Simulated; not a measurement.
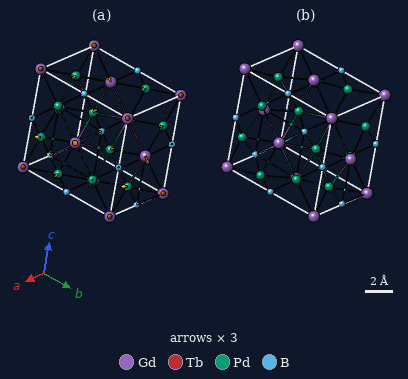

The structure of a defect cell of composition TbGd₄B₄Pd₁₁ before (left) and after (right) a relaxation, at one scale. The orange arrows give the displacements, 3 times their true length.

Style: ball-and-stick. Shown: the cell of the calculation, from a free direction.

Atoms near the defect were shaken at random by about 0.03 Å in each direction, so part of the fall in energy undoes that.

Level of theory: DFT PBEsol, scalar-relativistic, plane waves, PAW. (plane-wave cutoff 420 eV; k-point mesh 4 × 4 × 4; occupations gaussian; smearing width 0.05 eV; mesh shifted by (0.5, 0.5, 0.5); collinear spin; atoms relaxed in a fixed cell; force threshold 0.03 eV/Å; at most 40 steps)

Q: Describe what moved and what it gained.

A: The relaxation stopped without meeting its thresholds, so the last structure isn't shown to be converged. A Gd atom moves most: 0.26 Å along [0 1 −1]. Largest moves by element: Gd 0.26 Å, Pd 0.21 Å, B 0.12 Å, Tb 0.07 Å. The lattice vectors keep their values. Near-neighbour distances that change, for instance: B–Gd 3.668 → 3.366 Å, B–Gd 3.673 → 3.386 Å, B–Gd 3.682 → 3.407 Å, Gd–Tb 3.003 → 3.264 Å. Bond angles that change, for instance: Pd–B–Pd 178.7° → 164.9°, Pd–B–Pd 177.8° → 164.3°, B–Pd–B 179.3° → 166.5°. After 2 geometry steps the energy has fallen by 0.634 eV per cell of the calculation. Largest force component: 1.7 eV/Å at the start, 0.64 eV/Å at the end. The run took 9.2 min on 8 threads of AMD EPYC 9R45 96-Core Processor (Zen 5) (shared host), peak memory 4.6 GiB.

Limits of the set-up: the periodic images lie only 7.4 Å apart, so the values are limited by the cell's size; 4f states are treated without a Hubbard U.
